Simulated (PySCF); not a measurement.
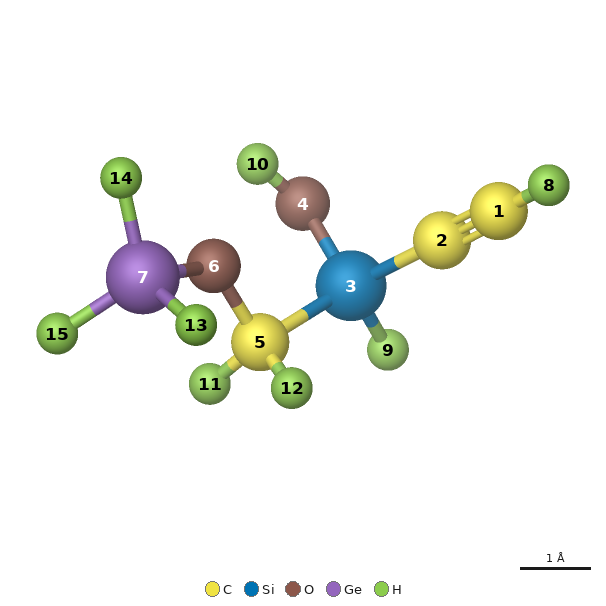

Numbered structure. Computed geometry: GFN2-xTB optimisation. No frequency run is at hand to confirm it as a minimum.

> What is the geometry at Ge7?

Ge7 has 4 neighbours (O6 at 1.75, H13 at 1.50, H14 at 1.49, H15 at 1.51 Å); the arrangement is tetrahedral.

> Describe the coordination of atom 5.

C5 has 4 neighbours (Si3 at 1.91, O6 at 1.43, H11 at 1.09, H12 at 1.09 Å); the arrangement is tetrahedral.

> What is the geometry at O6?

O6 has 2 neighbours (C5 at 1.43, Ge7 at 1.75 Å); the arrangement is bent.

> What is the geometry at C1?

C1 has 2 neighbours (C2 at 1.20, H8 at 1.05 Å); the arrangement is linear.

> What is the dihedral angle Si3–C5–O6–Ge7?

165° in size, that is anti.

Run time: the calculation behind this (15 atoms in its input) needed 2.2 min (wall time) on one thread of Arm Neoverse V1, with a peak memory of 1.2 GiB. The host was shared, so the time is rough.
